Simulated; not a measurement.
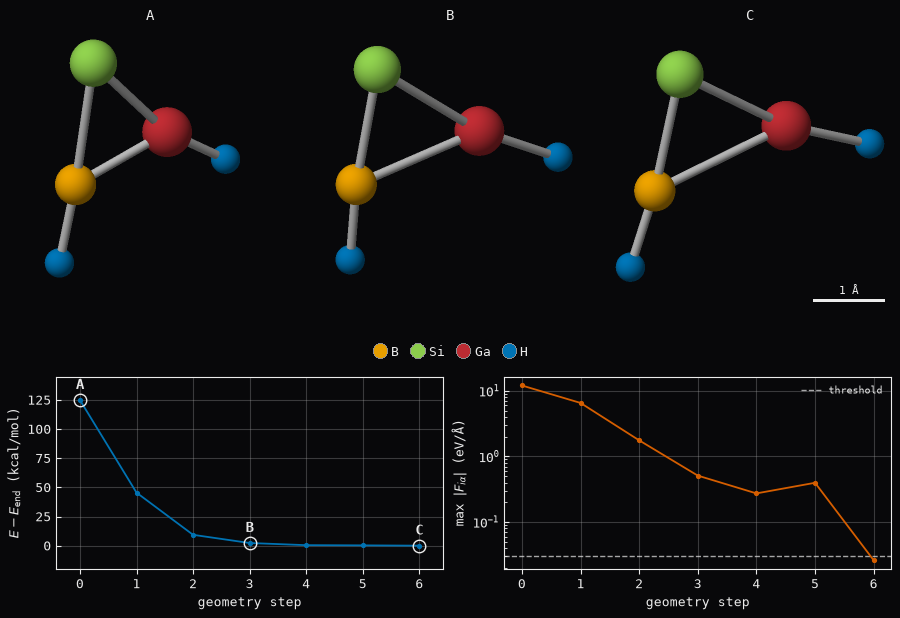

Frames of a relaxation of GaBSiH2, marked on the history of the run. The picture is a ball-and-stick view, seen at a tilt.

All numbers below come from an electronic-structure code, RKS PBE-D4/def2-SVP. (force threshold 0.03 eV/Å; at most 250 steps)

Describe the path.

The atom that moves furthest after the best rigid fit is an H atom (0.74 Å). By element the largest moves are H 0.74 Å, B 0.35 Å, Ga 0.32 Å, Si 0.25 Å. Among the contacts that change: B–Ga 1.583 → 2.238 Å, Ga–H 1.235 → 1.574 Å, Ga–Si 1.964 → 2.271 Å, B–Si 1.944 → 1.851 Å. Among the angles between lasting bonds that change: B–Si–Ga 47.8° → 64.8°, B–Ga–Si 65.4° → 48.5°, B–Ga–H 128.0° → 142.2°. Over 6 geometry steps the energy falls by 124.9 kcal/mol. Largest force component: 12 eV/Å at the start, 0.026 eV/Å at the end. From step 0 to 3: an H atom moves most (0.56 Å), energy −122.6 kcal/mol. From step 3 to 6: an H atom moves most (0.35 Å), energy −2.28 kcal/mol.

| step | E − E(0), kcal/mol | largest force component, eV/Å |
| --- | --- | --- |
| 0 | 0.00 | 12.0604 |
| 1 | -79.39 | 6.5383 |
| 2 | -115.57 | 1.7596 |
| 3 | -122.60 | 0.5101 |
| 4 | -124.45 | 0.2731 |
| 5 | -124.62 | 0.3964 |
| 6 | -124.88 | 0.0262 |

The run behind this (5 atoms in its input) took 7.5 s of wall time on 2 threads of Arm Neoverse V2. Command: `dft run in.yaml --threads 2 --pin off --events-out ev --progress --plain --max-ram 4352MiB`. The host was shared with other jobs. The program was a development build.
